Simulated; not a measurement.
# Sn3SbSe: one candidate of a structure search, part 2 of 4

The task: take a trial cell of Sn3SbSe to zero force and stress.

DFT PBE, scalar-relativistic, plane waves, PAW. Earlier steps stand in the parts before.

## (3) A loose first relaxation

Contents of input.yaml:

```yaml
crystal:
  lattice:
    - [4.62153971, 0.0, 0.0]
    - [0.0, 4.62153971, 0.0]
    - [0.0, 0.0, 7.61589934]
  atoms:
    - { symbol: Sn, position: [0.5, 0.0, 0.0] }
    - { symbol: Sn, position: [0.0, 0.5, 0.0] }
    - { symbol: Sn, position: [0.5, 0.5, 0.0] }
    - { symbol: Sb, position: [0.0, 0.0, 0.0] }
    - { symbol: Se, position: [0.0, 0.0, 0.5] }
basis:
  ecutwfc: 420
kpoints:
  mp_grid: { grid: [4, 4, 2] }
hamiltonian:
  xc: pbe
scf:
  occupations: { method: gaussian, width: 0.1 }
  lower_state_search: "off"
output:
  forces: true
  stress: true
  eigenvalues: true
relax:
  adjacent_minimum: "off"
  f_tol: 0.04
  max_steps: 70
  cell: { stress_tol: 0.4 }
```

The run is started by

```
dft run input.yaml --threads 1 --pin off --max-ram 2560MiB --backend cpu --events-out ev --progress --plain --runs-dir out
```

Output:

```text
Warning: RAYON_NUM_THREADS=1 ignored (pool sized by the plan → 1); use --threads N
Engine: dft, aarch64-unknown-linux-gnu
Pseudopotentials: kind: paw
Pseudopotential: Sn, paw, valence charge 14, recommended cutoff 420 eV (normal), Sn.paw
Pseudopotential: Sb, paw, valence charge 15, recommended cutoff 420 eV (normal), Sb.paw
Pseudopotential: Se, paw, valence charge 16, recommended cutoff 420 eV (normal), Se.paw
Functional definition: PBE
  parameter kappa = 0.804
  parameter beta = 0.06672455060314922
  exchange = pbe_x(kappa = kappa, mu = beta*pi^2/3)
  correlation = pbe_c(beta = beta)
Crystal: 5 atoms, lattice volume = 162.665 Å³
Basis set: ecut = 420 eV, 3209 PW (Γ), exchange–correlation on 64×64×108 points (8 copies of the dense FFT grid, shifted against one another)
Bands: 44, of which v1, the nominal top of the filled ones, is band 37 counted from 1 (36 counted from 0)
Symmetry: 16 space group operations
Space group: P4/mmm (ITA 123), of the structure as read, at distance tolerance 5.5e-5 Å
k-points: 12 of 32
Non-local potential: Sn, projectors of the file, l = 0: 2, l = 1: 2, l = 2: 2, l = 3: 2
Non-local potential: Sb, projectors of the file, l = 0: 2, l = 1: 2, l = 2: 2, l = 3: 2
Non-local potential: Se, projectors of the file, l = 0: 2, l = 1: 2, l = 2: 3, l = 3: 1
PAW form: soft (Blöchl's): semilocal exchange-correlation on the pseudo side does not see the compensation charge
PAW one-centre angular grid: Sn, 590 points (default); XC on 64 Gauss nodes
PAW one-centre angular grid: Sb, 590 points (default); XC on 64 Gauss nodes
PAW one-centre angular grid: Se, 590 points (default); XC on 64 Gauss nodes
Initial density: superposition of atomic densities (neutral atoms: chi_scale 0, normalization atom), corrected by the library's trained network
Initial wavefunctions: pseudopotential atomic-orbital guess
Functional: x = pbe(κ = 0.804, μ = 0.2195149727645171), c = pbe(β = 0.06672455060314922)
SCF iter   1: F=—  HF=-30006.890034 eV  |F-HF|=—  |Δ(HF+E_count)|=         —  Δρ=1.88e-2  dr2=3.87e0  ethr=1.77e-3  ⟨swp⟩=11.5  Hψ=2876  notcnv=0  defer=3
preconditioner: auto → LDOS  [metal: Δε(μ)=0.073 eV  Ē_g=18.944 eV  σ=0.100 eV  W_gap=0.40  n_scr=36 (ndim 8)  ℏωp=20.9 eV  f_vac=0.256  D(μ)=5.53/eV (n_scr^D=38)  β→1.0]
SCF iter   2: F=—  HF=-30006.916096 eV  |F-HF|=—  |Δ(HF+E_count)|=   2.61e-2  Δρ=2.14e-2  dr2=4.21e0  ethr=1.77e-3  ⟨swp⟩=3.3  Hψ=825  notcnv=0  defer=26
SCF iter   3: F=—  HF=-30006.588278 eV  |F-HF|=—  |Δ(HF+E_count)|=   3.28e-1  Δρ=7.73e-3  dr2=4.75e-1  ethr=1.77e-3  ⟨swp⟩=2.2  Hψ=640  notcnv=0  defer=30
SCF iter   4: F=—  HF=-30006.650839 eV  |F-HF|=—  |Δ(HF+E_count)|=   6.26e-2  Δρ=1.33e-2  dr2=1.61e0  ethr=6.50e-4  ⟨swp⟩=2.4  Hψ=709  notcnv=0  defer=32  recentre
SCF iter   5: F=—  HF=-30006.562879 eV  |F-HF|=—  |Δ(HF+E_count)|=   8.80e-2  Δρ=1.06e-3  dr2=5.49e-3  ethr=6.50e-4  ⟨swp⟩=2.0  Hψ=628  notcnv=0  defer=31
SCF iter   6: F=—  HF=-30006.562775 eV  |F-HF|=—  |Δ(HF+E_count)|=   1.03e-4  Δρ=1.01e-3  dr2=9.20e-3  ethr=7.52e-6  ⟨swp⟩=2.0  Hψ=645  notcnv=0  defer=31
SCF iter   7: F=—  HF=-30006.562909 eV  |F-HF|=—  |Δ(HF+E_count)|=   1.34e-4  Δρ=1.33e-3  dr2=1.76e-2  ethr=7.52e-6  ⟨swp⟩=1.7  Hψ=529  notcnv=0  defer=31
SCF iter   8: F=—  HF=-30006.562425 eV  |F-HF|=—  |Δ(HF+E_count)|=   4.84e-4  Δρ=4.85e-4  dr2=2.24e-3  ethr=7.52e-6  ⟨swp⟩=1.1  Hψ=498  notcnv=0  defer=31
SCF iter   9: F=—  HF=-30006.562391 eV  |F-HF|=—  |Δ(HF+E_count)|=   3.43e-5  Δρ=3.97e-4  dr2=1.60e-3  ethr=3.07e-6  ⟨swp⟩=1.1  Hψ=498  notcnv=0  defer=31
SCF iter  10: F=—  HF=-30006.562342 eV  |F-HF|=—  |Δ(HF+E_count)|=   4.89e-5  Δρ=3.92e-5  dr2=6.23e-6  ethr=2.20e-6  ⟨swp⟩=1.2  Hψ=499  notcnv=0  defer=31
SCF iter  11: F=—  HF=-30006.562409 eV  |F-HF|=—  |Δ(HF+E_count)|=   6.71e-5  Δρ=1.53e-5  dr2=5.25e-7  ethr=8.54e-9  ⟨swp⟩=2.8  Hψ=670  notcnv=0  defer=31
SCF iter  12: F=—  HF=-30006.562409 eV  |F-HF|=—  |Δ(HF+E_count)|=   6.00e-8  Δρ=7.69e-6  dr2=1.51e-7  ethr=7.20e-10  ⟨swp⟩=2.1  Hψ=628  notcnv=0  defer=31
SCF iter  13: F=-30006.562409 eV  HF=-30006.562409 eV  |F-HF|=1.43e-8  |Δ(HF+E_count)|=   7.49e-9  Δρ=3.83e-6  dr2=2.50e-8  ethr=1.37e-10  ⟨swp⟩=14.3  Hψ=2507  notcnv=0
SCF 1 converged in 13 iterations: F = -30006.562409 eV  dr2 = 2.50e-8
relax step   1: F+E_penalty+E_count = -30006.56240912 eV  Δ(F+E_penalty+E_count) = +0.000e0 eV  max|allowed force component| = 7.695e-29 eV/Å  Δτ_max = 0.0000 Å  P = +55.595 GPa  Ω = 162.665 Å³  (13 SCF iters, dr2 threshold 1.00e-7 eV, accepted)
Crystal: 5 atoms, lattice volume = 178.281 Å³
Basis set: ecut = 420 eV, 3469 PW (Γ), exchange–correlation on 64×64×108 points (8 copies of the dense FFT grid, shifted against one another)
Initial density: handed on by an earlier stage of this run
Initial wavefunctions: those handed on with the density
SCF iter   1: F=—  HF=-30013.740393 eV  |F-HF|=—  |Δ(HF+E_count)|=         —  Δρ=1.92e-2  dr2=3.68e0  ethr=3.10e-3  ⟨swp⟩=10.8  Hψ=2494  notcnv=0
preconditioner: auto → LDOS  [metal: Δε(μ)=0.070 eV  Ē_g=18.336 eV  σ=0.100 eV  W_gap=0.38  n_scr=36 (ndim 8)  ℏωp=20.2 eV  f_vac=0.274  D(μ)=6.18/eV (n_scr^D=46)  β→1.0]
SCF iter   2: F=—  HF=-30013.938391 eV  |F-HF|=—  |Δ(HF+E_count)|=   1.98e-1  Δρ=2.84e-2  dr2=3.86e0  ethr=3.10e-3  ⟨swp⟩=2.1  Hψ=781  notcnv=0  defer=23
SCF iter   3: F=—  HF=-30013.679644 eV  |F-HF|=—  |Δ(HF+E_count)|=   2.59e-1  Δρ=1.73e-2  dr2=1.72e0  ethr=3.10e-3  ⟨swp⟩=1.3  Hψ=576  notcnv=0  defer=20
SCF iter   4: F=—  HF=-30013.532007 eV  |F-HF|=—  |Δ(HF+E_count)|=   1.48e-1  Δρ=2.29e-3  dr2=1.32e-2  ethr=2.36e-3  ⟨swp⟩=1.6  Hψ=545  notcnv=0  defer=18
SCF iter   5: F=—  HF=-30013.529910 eV  |F-HF|=—  |Δ(HF+E_count)|=   2.10e-3  Δρ=1.45e-3  dr2=1.03e-2  ethr=1.80e-5  ⟨swp⟩=2.0  Hψ=1012  notcnv=0  defer=26
SCF iter   6: F=—  HF=-30013.528438 eV  |F-HF|=—  |Δ(HF+E_count)|=   1.47e-3  Δρ=5.86e-4  dr2=2.06e-3  ethr=1.41e-5  ⟨swp⟩=2.0  Hψ=936  notcnv=0  defer=26
SCF iter   7: F=—  HF=-30013.528177 eV  |F-HF|=—  |Δ(HF+E_count)|=   2.62e-4  Δρ=9.92e-5  dr2=5.82e-5  ethr=2.82e-6  ⟨swp⟩=1.2  Hψ=511  notcnv=0  defer=26
SCF iter   8: F=—  HF=-30013.528124 eV  |F-HF|=—  |Δ(HF+E_count)|=   5.26e-5  Δρ=4.12e-5  dr2=8.46e-6  ethr=7.97e-8  ⟨swp⟩=2.0  Hψ=624  notcnv=0  defer=26
SCF iter   9: F=—  HF=-30013.528124 eV  |F-HF|=—  |Δ(HF+E_count)|=   3.43e-7  Δρ=1.34e-5  dr2=7.51e-7  ethr=1.16e-8  ⟨swp⟩=2.2  Hψ=867  notcnv=0  defer=26
SCF iter  10: F=-30013.528124 eV  HF=-30013.528124 eV  |F-HF|=1.03e-7  |Δ(HF+E_count)|=   5.34e-8  Δρ=3.66e-6  dr2=1.14e-7  ethr=6.85e-10  ⟨swp⟩=12.1  Hψ=2385  notcnv=0
SCF 2 converged in 10 iterations: F = -30013.528124 eV  dr2 = 1.14e-7
relax step   2: F+E_penalty+E_count = -30013.52812358 eV  Δ(F+E_penalty+E_count) = -6.966e0 eV  max|allowed force component| = 1.351e-28 eV/Å  Δτ_max = 0.0000 Å  P = +33.806 GPa  Ω = 178.281 Å³  energy of the carried Pulay correction = -9.472e-3 eV  (10 SCF iters, dr2 threshold 5.00e-7 eV, accepted)
Crystal: 5 atoms, lattice volume = 193.088 Å³
Basis set: ecut = 420 eV, 3757 PW (Γ), exchange–correlation on 64×64×108 points (8 copies of the dense FFT grid, shifted against one another)
SCF iter   1: F=—  HF=-30018.225986 eV  |F-HF|=—  |Δ(HF+E_count)|=         —  Δρ=1.72e-2  dr2=3.21e0  ethr=3.10e-3  ⟨swp⟩=10.3  Hψ=2470  notcnv=0  defer=2
preconditioner: auto → LDOS  [metal: Δε(μ)=0.075 eV  Ē_g=17.775 eV  σ=0.100 eV  W_gap=0.38  n_scr=36 (ndim 8)  ℏωp=19.5 eV  f_vac=0.281  D(μ)=3.38/eV (n_scr^D=20)  β→1.0]
SCF iter   2: F=—  HF=-30022.550071 eV  |F-HF|=—  |Δ(HF+E_count)|=    4.32e0  Δρ=7.03e-2  dr2=5.25e1  ethr=3.10e-3  ⟨swp⟩=3.2  Hψ=839  notcnv=0  defer=29  recentre
SCF iter   3: F=—  HF=-30017.993314 eV  |F-HF|=—  |Δ(HF+E_count)|=    4.56e0  Δρ=2.57e-3  dr2=2.11e-2  ethr=3.10e-3  ⟨swp⟩=2.7  Hψ=1043  notcnv=0  defer=10
SCF iter   4: F=—  HF=-30017.985014 eV  |F-HF|=—  |Δ(HF+E_count)|=   8.30e-3  Δρ=1.38e-3  dr2=7.54e-3  ethr=2.89e-5  ⟨swp⟩=2.2  Hψ=1073  notcnv=0  defer=18
SCF iter   5: F=—  HF=-30017.983203 eV  |F-HF|=—  |Δ(HF+E_count)|=   1.81e-3  Δρ=6.06e-4  dr2=1.12e-3  ethr=1.03e-5  ⟨swp⟩=2.0  Hψ=952  notcnv=0  defer=19
SCF iter   6: F=—  HF=-30017.983068 eV  |F-HF|=—  |Δ(HF+E_count)|=   1.35e-4  Δρ=2.76e-4  dr2=2.46e-4  ethr=1.54e-6  ⟨swp⟩=2.0  Hψ=832  notcnv=0  defer=19
SCF iter   7: F=—  HF=-30017.983011 eV  |F-HF|=—  |Δ(HF+E_count)|=   5.70e-5  Δρ=1.02e-4  dr2=5.45e-5  ethr=3.37e-7  ⟨swp⟩=2.1  Hψ=644  notcnv=0  defer=19
SCF iter   8: F=—  HF=-30017.983004 eV  |F-HF|=—  |Δ(HF+E_count)|=   6.40e-6  Δρ=5.61e-5  dr2=2.74e-5  ethr=7.47e-8  ⟨swp⟩=2.1  Hψ=885  notcnv=0  defer=19
SCF iter   9: F=—  HF=-30017.983002 eV  |F-HF|=—  |Δ(HF+E_count)|=   2.45e-6  Δρ=2.07e-5  dr2=3.97e-6  ethr=3.75e-8  ⟨swp⟩=1.0  Hψ=498  notcnv=0  defer=19
SCF iter  10: F=-30017.983001 eV  HF=-30017.983001 eV  |F-HF|=1.88e-7  |Δ(HF+E_count)|=   6.59e-7  Δρ=4.98e-6  dr2=1.94e-7  ethr=6.85e-10  ⟨swp⟩=11.6  Hψ=2927  notcnv=0
the search or the solves at the SCF's close seem to have found levels that the self-consistency loop had missed (the run counts 1). By its estimate they hold under 1e-12 electrons; where the run keeps them, the occupations were computed again with them
SCF 3 converged in 10 iterations: F = -30017.983001 eV  dr2 = 1.94e-7
relax step   3: F+E_penalty+E_count = -30017.98300109 eV  Δ(F+E_penalty+E_count) = -4.455e0 eV  max|allowed force component| = 2.785e-29 eV/Å  Δτ_max = 0.0000 Å  P = +18.549 GPa  Ω = 193.088 Å³  energy of the carried Pulay correction = -1.802e-2 eV  (10 SCF iters, dr2 threshold 5.00e-7 eV, accepted)
[... from here on, the SCF cycles and remarks between the steps are left out ...]
relax step   4: F+E_penalty+E_count = -30020.64740801 eV  Δ(F+E_penalty+E_count) = -2.664e0 eV  max|allowed force component| = 1.212e-28 eV/Å  Δτ_max = 0.0000 Å  P = +9.680 GPa  Ω = 205.428 Å³  energy of the carried Pulay correction = -2.515e-2 eV  (8 SCF iters, dr2 threshold 5.00e-7 eV, accepted)
relax step   5: F+E_penalty+E_count = -30022.28636501 eV  Δ(F+E_penalty+E_count) = -1.639e0 eV  max|allowed force component| = 7.313e-29 eV/Å  Δτ_max = 0.0000 Å  P = +2.929 GPa  Ω = 212.386 Å³  energy of the carried Pulay correction = -3.002e-2 eV  (8 SCF iters, dr2 threshold 5.00e-7 eV, accepted)
relax step   6: F+E_penalty+E_count = -30022.90616654 eV  Δ(F+E_penalty+E_count) = -6.198e-1 eV  max|allowed force component| = 5.128e-29 eV/Å  Δτ_max = 0.0000 Å  P = +0.505 GPa  Ω = 209.299 Å³  energy of the carried Pulay correction = -2.999e-2 eV  (7 SCF iters, dr2 threshold 5.00e-7 eV, accepted)
relax step   7: F+E_penalty+E_count = -30023.22917809 eV  Δ(F+E_penalty+E_count) = -3.230e-1 eV  max|allowed force component| = 1.100e-28 eV/Å  Δτ_max = 0.0000 Å  P = -0.115 GPa  Ω = 201.568 Å³  energy of the carried Pulay correction = -2.754e-2 eV  (6 SCF iters, dr2 threshold 5.00e-7 eV, accepted)
relax step   8: F+E_penalty+E_count = -30023.33195949 eV  Δ(F+E_penalty+E_count) = -1.028e-1 eV  max|allowed force component| = 1.010e-29 eV/Å  Δτ_max = 0.0000 Å  P = +0.291 GPa  Ω = 191.871 Å³  energy of the carried Pulay correction = -2.386e-2 eV  (6 SCF iters, dr2 threshold 5.00e-7 eV, accepted)
relax step   9: F+E_penalty+E_count = -30023.33316477 eV  Δ(F+E_penalty+E_count) = -1.205e-3 eV  max|allowed force component| = 3.053e-29 eV/Å  Δτ_max = 0.0000 Å  P = -0.070 GPa  Ω = 193.903 Å³  energy of the carried Pulay correction = -2.478e-2 eV  (6 SCF iters, dr2 threshold 4.50e-7 eV, accepted)
relax step  10: F+E_penalty+E_count = -30023.58979552 eV  Δ(F+E_penalty+E_count) = -2.566e-1 eV  max|allowed force component| = 5.080e-29 eV/Å  Δτ_max = 0.0000 Å  P = +1.859 GPa  Ω = 193.903 Å³  stress off target by 2.77e0 GPa  SCF on the basis re-selected at this cell (its energy is not comparable with the rows above)  (7 SCF iters)
relax step  11: F+E_penalty+E_count = -30023.65503316 eV  Δ(F+E_penalty+E_count) = -6.524e-2 eV  max|allowed force component| = 5.135e-29 eV/Å  Δτ_max = 0.0000 Å  P = +0.607 GPa  Ω = 199.294 Å³  energy of the carried Pulay correction = -8.895e-4 eV  (6 SCF iters, dr2 threshold 5.00e-7 eV, accepted)
relax step  12: F+E_penalty+E_count = -30023.66399431 eV  Δ(F+E_penalty+E_count) = -8.961e-3 eV  max|allowed force component| = 1.002e-29 eV/Å  Δτ_max = 0.0000 Å  P = -0.053 GPa  Ω = 202.703 Å³  energy of the carried Pulay correction = -1.461e-3 eV  (5 SCF iters, dr2 threshold 5.00e-7 eV, accepted)
iter 1 solved again at ethr=4.29e-7 eV; its pass at ethr=3.10e-3 eV (dr2=3.13e-4 eV) is discarded
SCF iter   1: F=—  HF=-30023.653435 eV  |F-HF|=—  |Δ(HF+E_count)|=         —  Δρ=2.85e-4  dr2=6.50e-6  ethr=4.29e-7  ⟨swp⟩=3.1  Hψ=3449  notcnv=0
preconditioner: auto → LDOS  [insulator: Δε(μ)=0.108 eV  Ē_g=7.157 eV  σ=0.100 eV  W_gap=0.52  n_scr=32 (ndim 8)  ℏωp=12.5 eV  f_vac=0.207  D(μ)=1.55/eV (n_scr^D=6)  ε∞_Penn≈4.1  β→1.0]
SCF iter   2: F=—  HF=-30023.665189 eV  |F-HF|=—  |Δ(HF+E_count)|=   1.18e-2  Δρ=2.62e-5  dr2=4.59e-6  ethr=8.90e-9  ⟨swp⟩=3.0  Hψ=1039  notcnv=0
SCF iter   3: F=—  HF=-30023.665149 eV  |F-HF|=—  |Δ(HF+E_count)|=   3.99e-5  Δρ=1.59e-5  dr2=2.89e-7  ethr=6.29e-9  ⟨swp⟩=2.0  Hψ=967  notcnv=0
SCF iter   4: F=—  HF=-30023.665190 eV  |F-HF|=—  |Δ(HF+E_count)|=   4.05e-5  Δρ=3.78e-6  dr2=5.03e-8  ethr=3.96e-10  ⟨swp⟩=2.3  Hψ=971  notcnv=0
SCF iter   5: F=—  HF=-30023.665191 eV  |F-HF|=—  |Δ(HF+E_count)|=   4.90e-7  Δρ=1.25e-6  dr2=9.08e-9  ethr=6.89e-11  ⟨swp⟩=2.0  Hψ=967  notcnv=0
SCF iter   6: F=-30023.665191 eV  HF=-30023.665191 eV  |F-HF|=2.91e-11  |Δ(HF+E_count)|=   1.13e-8  Δρ=4.03e-7  dr2=7.96e-10  ethr=4.38e-12  ⟨swp⟩=6.5  Hψ=2016  notcnv=0
SCF 13 converged in 6 iterations: F = -30023.665191 eV  dr2 = 7.96e-10
relax step  13: F+E_penalty+E_count = -30023.66519052 eV  Δ(F+E_penalty+E_count) = -1.196e-3 eV  max|allowed force component| = 3.025e-29 eV/Å  Δτ_max = 0.0000 Å  P = -0.061 GPa  Ω = 202.703 Å³  stress off target by 7.68e-2 GPa  SCF on the basis re-selected at this cell (its energy is not comparable with the rows above)  (6 SCF iters)
basis re-selected at this cell: Δ(F+E_penalty+E_count) = -1.196e-3 eV, ΔP = -0.007 GPa vs the last step (what re-selecting the basis moved, of the pressure what is left beyond the Pulay correction that the steps carried, after the strain that the cell walked since its last selection, with what the two solves' SCF thresholds leave and, on support functions, any second-order correction that the steps lacked; it is no measure of the basis error at this ecutwfc). This SCF's stress stands 7.68e-2 GPa from its target on what of the cell is left free (relax.cell.stress_tol is 4.00e-1 GPa) and its largest allowed force component is 3.03e-29 eV/Å (relax.f_tol is 4.00e-2 eV/Å): within both
SCF converged after 6 iterations
Free energy (F): -30023.665191 eV
Harris-Foulkes:  -30023.665191 eV  (|F-HF|=2.91e-11)
Internal energy: -30023.657457 eV  (E = F + TS)
E sigma→0 (E₀):  -30023.661324 eV
Entropy (-TS):   -0.007734 eV (-1.547 meV/atom)
Fermi energy:    5.150766 eV
--- Per-component energies (eV) ---
  E_band       = -1138.827213
  E_kinetic    = 880.188729
  E_local      = -9457.505562  (includes V_loc(G=0)·N_el)
  E_nonlocal   = -330.318573
  E_hartree    = 4792.875750
  E_xc         = -1386.831966
  E_vxc        = -477.481368  (∫ρ·V_xc dr)
  E_paw        = -18894.311412  (= ΣΔE_a)
  E_vpaw       = -1339.462364  (= ΣTr[D̂ρ^β])
  E_aug_tail   = -0.000615  (compensation charges beyond the density's cutoff)
  E_ewald      = -5627.753807
  E_smearing   = -0.007734  (= −TS)
  E_closure    = 0.000000  (closes the sum)
  Σ components = -30023.665191   (vs F -30023.665191, Δ=0.00e0)
--- Forces (eV/Å), atoms counted from 1 ---
  atom   1  Sn     0.00000000     0.00000000     0.00000000
  atom   2  Sn     0.00000000    -0.00000000     0.00000000
  atom   3  Sn     0.00000000    -0.00000000     0.00000000
  atom   4  Sb     0.00000000    -0.00000000     0.00000000
  atom   5  Se    -0.00000000    -0.00000000     0.00000000
  max |Σ_I F_I| component: 3.81e-29 eV/Å
--- Stress (GPa, compression-positive) ---
       -0.076764       0.000000       0.000000
        0.000000      -0.076764       0.000000
        0.000000       0.000000      -0.028014
  P = ⅓ Tr σ = -0.0605 GPa (-0.605 kbar)
--- Band table (eV; the first three rows and the last of 12) ---
  k-point 0: bands = ["-41.1560", "-41.1329", "-41.1329", "-41.0711", "-41.0710", "-24.2324", "-24.2076", "-24.1758", "-24.1757", "-24.1757", "-16.8531", "-16.7740", "-16.7174", "-16.6968", "-16.6933", "-16.6933", "-16.6830", "-16.6809", "-16.6809", "-16.6015", "-16.4087", "-16.4087", "-16.3721", "-16.3557", "-16.2446", "-6.7229", "-4.8513", "-2.1469", "-1.2989", "0.5927", "0.5927", "1.0837", "2.3950", "3.3679", "3.3679", "4.4786", "5.0030", "5.0030", "6.2911", "8.3391", "8.7393", "8.8924", "9.7416", "9.7416"]
  k-point 1: bands = ["-41.1559", "-41.1329", "-41.1329", "-41.0711", "-41.0710", "-24.2324", "-24.2076", "-24.1758", "-24.1758", "-24.1757", "-16.8531", "-16.7739", "-16.7173", "-16.6967", "-16.6933", "-16.6933", "-16.6830", "-16.6809", "-16.6809", "-16.6015", "-16.4087", "-16.4087", "-16.3720", "-16.3557", "-16.2446", "-6.1115", "-5.7572", "-2.4312", "-1.2728", "0.6956", "0.6956", "2.2902", "3.0974", "3.4762", "3.4762", "4.3851", "4.3851", "5.0048", "5.6368", "5.8460", "8.5275", "9.0290", "10.5113", "10.5113"]
  k-point 2: bands = ["-41.1560", "-41.1329", "-41.1329", "-41.0711", "-41.0710", "-24.2313", "-24.2075", "-24.1757", "-24.1756", "-24.1754", "-16.8285", "-16.7460", "-16.7105", "-16.7000", "-16.6922", "-16.6857", "-16.6818", "-16.6765", "-16.6681", "-16.6065", "-16.4220", "-16.4088", "-16.3989", "-16.3670", "-16.2781", "-6.6607", "-4.6934", "-2.9126", "-1.4221", "0.8233", "0.8297", "1.1729", "2.3490", "2.8287", "4.4224", "4.7390", "4.9937", "5.7577", "6.0403", "7.8633", "9.1274", "9.2149", "9.9271", "9.9456"]
  k-point 11: bands = ["-41.1559", "-41.1329", "-41.1329", "-41.0711", "-41.0710", "-24.2280", "-24.2071", "-24.1755", "-24.1755", "-24.1742", "-16.7187", "-16.7187", "-16.6873", "-16.6812", "-16.6672", "-16.6614", "-16.6584", "-16.6584", "-16.6164", "-16.6164", "-16.4665", "-16.4548", "-16.4371", "-16.4371", "-16.4112", "-6.0927", "-4.8312", "-2.8317", "-2.8317", "-2.6099", "3.5624", "3.5624", "4.6382", "4.9733", "5.1239", "5.5896", "5.5896", "6.3241", "6.4833", "6.4833", "6.6612", "7.2681", "7.6803", "7.6803"]
--- Relaxed structure (11 steps of the walk, 11 accepted, 2 SCFs on fresh bases) ---
  F+E_penalty+E_count = -30023.66519052 eV   max|allowed force component| = 3.025e-29 eV/Å   (the final SCF, on the basis selected at the relaxed cell)
  cell:  # Å, volume = 202.7026 Å³
    - [5.879079993587201, -6.5221228498826875e-34, 0.0]
    - [-6.5221228498826875e-34, 5.879079993587201, 0.0]
    - [0.0, 0.0, 5.864629414089793]
  atoms:
    - { symbol: Sn, position: [0.5, -2.751546267198562e-35, 0.0] }
    - { symbol: Sn, position: [4.76152386687335e-34, 0.5, 0.0] }
    - { symbol: Sn, position: [0.5, 0.5, 0.0] }
    - { symbol: Sb, position: [6.017662895260266e-34, -3.41845521557067e-35, 0.0] }
    - { symbol: Se, position: [-1.2688687991909308e-33, 1.3071008426111095e-34, 0.49999999999999994] }
```

Wall time 91 s (1 thread of Arm Neoverse V2, shared host); peak memory 0.48 GiB.

Step by step:

```
step  E - E(step 1) (eV/cell)  largest force component (eV/Å)  pressure (GPa)  volume (Å³)
   1                   0.0000                          0.0000           55.60       162.67
   2                  -6.9657                          0.0000           33.81       178.28
   3                 -11.4206                          0.0000           18.55       193.09
   4                 -14.0850                          0.0000            9.68       205.43
   5                 -15.7240                          0.0000            2.93       212.39
   6                 -16.3438                          0.0000            0.51       209.30
   7                 -16.6668                          0.0000           -0.11       201.57
   8                 -16.7696                          0.0000            0.29       191.87
   9                 -16.7708                          0.0000           -0.07       193.90
  10                 -17.0274                          0.0000            1.86       193.90
  11                 -17.0926                          0.0000            0.61       199.29
  12                 -17.1016                          0.0000           -0.05       202.70
  13                 -17.1028                          0.0000           -0.06       202.70
```

Step 1 is the start. Steps 10, 13 each repeat the geometry before them on a plane-wave basis chosen anew, so the energy can jump there without any move.

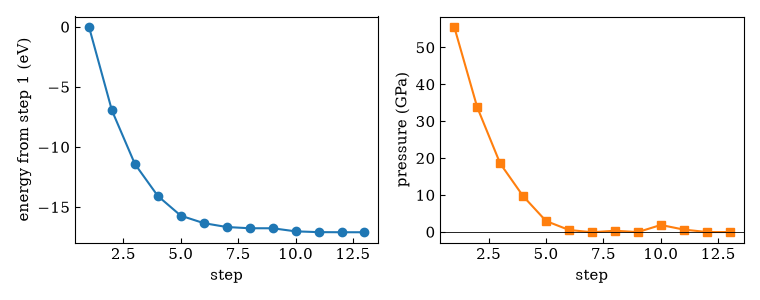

Energy and pressure along the relaxation.

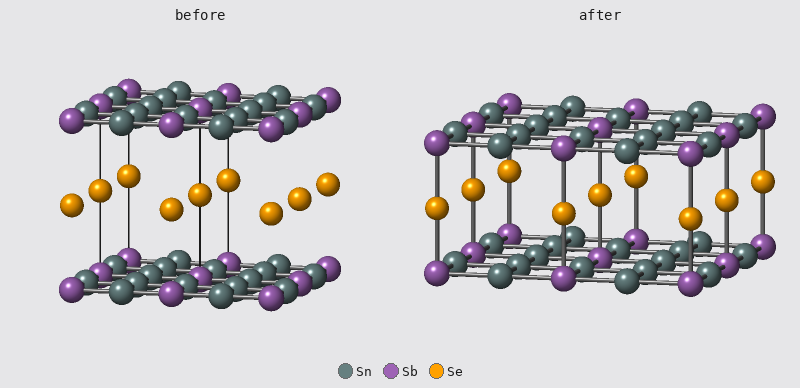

The structure before (left) and after (right) the relaxation, drawn at the same scale.

|  | before | after | change |
| --- | --- | --- | --- |
| a (Å) | 4.622 | 5.879 | +27.2 % |
| b (Å) | 4.622 | 5.879 | +27.2 % |
| c (Å) | 7.616 | 5.865 | -23.0 % |
| volume (Å³/atom) | 32.53 | 40.54 | +24.6 % |
| shortest distance (Å) | 2.311 | 2.932 | +26.9 % |
| space group (0.01 Å) | P4/mmm | P4/mmm | same |

Forces and stress were held to the start's 16 operations: a distortion of lower symmetry was not tested.

[end of part 2 of 4]
